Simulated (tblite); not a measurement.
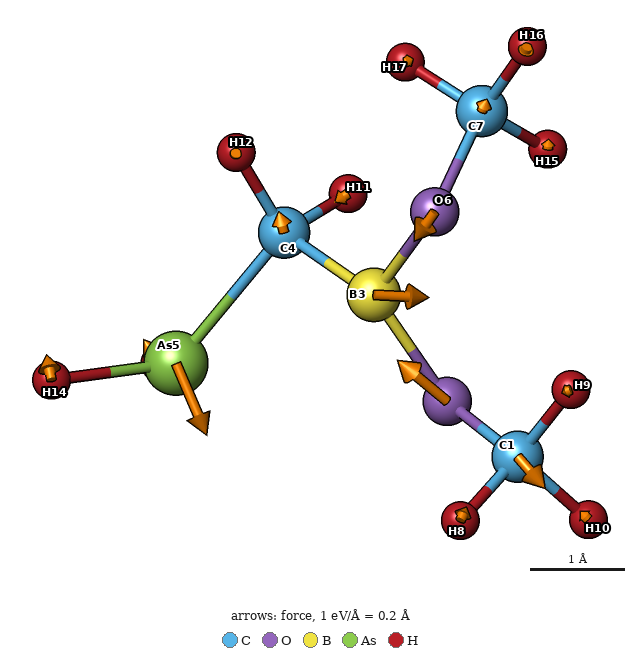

Starting geometry of C$_{3}$H$_{10}$AsBO$_{2}$ with the computed forces as orange arrows. Style: ball-and-stick. Shown at a tilt.

Method: GFN2-xTB geometry optimisation, gas phase in tblite 0.8.0. 

What follows when this structure is relaxed?

It isn't relaxed: the largest force vector, on the As atom, is 4.27 eV/Å. The final displacements have little in common with the starting forces (cosine between the two patterns 0.28). After 94 geometry steps the energy has fallen by 67.4 kcal/mol. The largest move after the best rigid fit is that of an H atom, 1.03 Å. Largest moves by element: H 1.03 Å, O 0.80 Å, As 0.59 Å, B 0.47 Å, C 0.37 Å. Some distances before and after: As–O 3.194 → 2.769 Å, B–O 1.466 → 1.356 Å, As–C 1.936 → 1.982 Å, As–H 1.541 → 1.500 Å. Among the angles between lasting bonds that change: H–As–H 113.0° → 88.4°, C–As–H 115.7° → 95.0°, C–As–H 114.2° → 94.7°. Among other motions, groups turn about C–O by about 55°, C–O by about 30°. The run took 0.95 s on 1 thread of Arm Neoverse N1, on a shared host.
